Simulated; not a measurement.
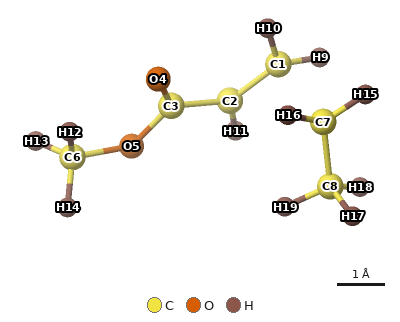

Starting structure of C$_{6}$H$_{11}$O$_{2}$ (multiplicity 2). A ball-and-stick model, seen at a tilt.

The reaction that was planned forms C1–C7 (atoms numbered from 1 in input order).

Level of theory: UKS PBE0-D4/def2-SVP.

Input file:
```yaml
crystal:
  periodic: [false, false, false]
  atoms:
    - {symbol: C, position_ang: [-0.601000, 0.874100, 1.504500]}
    - {symbol: C, position_ang: [0.525800, 0.241100, 1.033000]}
    - {symbol: C, position_ang: [1.166100, 0.663900, -0.192500]}
    - {symbol: O, position_ang: [0.818200, 1.589700, -0.895000]}
    - {symbol: O, position_ang: [2.221100, -0.138800, -0.488000]}
    - {symbol: C, position_ang: [2.935100, 0.135000, -1.680800]}
    - {symbol: C, position_ang: [-2.248200, 0.046600, 0.311400]}
    - {symbol: C, position_ang: [-2.065600, -1.422200, 0.249200]}
    - {symbol: H, position_ang: [-0.994600, 0.604400, 2.469900]}
    - {symbol: H, position_ang: [-0.815100, 1.868300, 1.148100]}
    - {symbol: H, position_ang: [0.909100, -0.657600, 1.489800]}
    - {symbol: H, position_ang: [2.457000, 0.958500, -2.215700]}
    - {symbol: H, position_ang: [3.960900, 0.402900, -1.423100]}
    - {symbol: H, position_ang: [2.932900, -0.765800, -2.295900]}
    - {symbol: H, position_ang: [-3.064400, 0.416800, 0.909800]}
    - {symbol: H, position_ang: [-2.041500, 0.601200, -0.588500]}
    - {symbol: H, position_ang: [-2.872800, -1.864600, -0.342500]}
    - {symbol: H, position_ang: [-2.097900, -1.874400, 1.238100]}
    - {symbol: H, position_ang: [-1.125000, -1.679300, -0.231800]}
basis:
  gaussian: {orbitals: def2-SVP}
magnetization: {spin_polarized: true, initial_magnetization: 1}
hamiltonian: {xc: pbe0, dispersion: d4}
relax: {f_tol: 0.08, max_steps: 120, escape_saddle: false, constraints: [{distance: [0, 6]}]}
```

Q: Predict the outcome.

A: H18 moves most after the best rigid fit: 0.14 Å. By element the largest moves are H 0.14 Å, C 0.08 Å, O 0.04 Å. Near-neighbour distances that change, for instance: C7–H15 1.078 → 1.096 Å, C1–H10 1.078 → 1.094 Å, C2–C3 1.446 → 1.460 Å, C1–C2 1.376 → 1.388 Å. The optimiser took 5 steps. The run took about 40 s of wall time on a shared GPU.

The structure at the end:

```xyz
19

C    -0.5873    0.8604    1.4829
C     0.5461    0.2045    1.0217
C     1.1900    0.6464   -0.2119
O     0.8282    1.5839   -0.8890
O     2.2460   -0.1330   -0.5189
C     2.9719    0.1770   -1.6911
C    -2.2621    0.0424    0.3221
C    -2.1404   -1.4405    0.2823
H    -0.9772    0.6167    2.4750
H    -0.7680    1.8755    1.1160
H     0.9290   -0.7035    1.4927
H     2.4759    0.9859   -2.2453
H     3.9908    0.4868   -1.4116
H     3.0334   -0.7284   -2.3137
H    -3.0871    0.4693    0.9047
H    -2.0439    0.5879   -0.6031
H    -2.9399   -1.8839   -0.3414
H    -2.2249   -1.8908    1.2841
H    -1.1805   -1.7568   -0.1553
```

After the run, drawn alike:

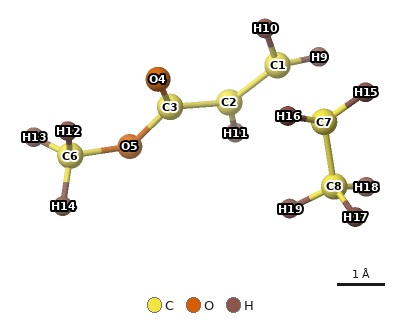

Hardware used: one NVIDIA H100 GPU, with 4 threads (processor not recorded). The GPU was shared with other jobs. The program was a development build.
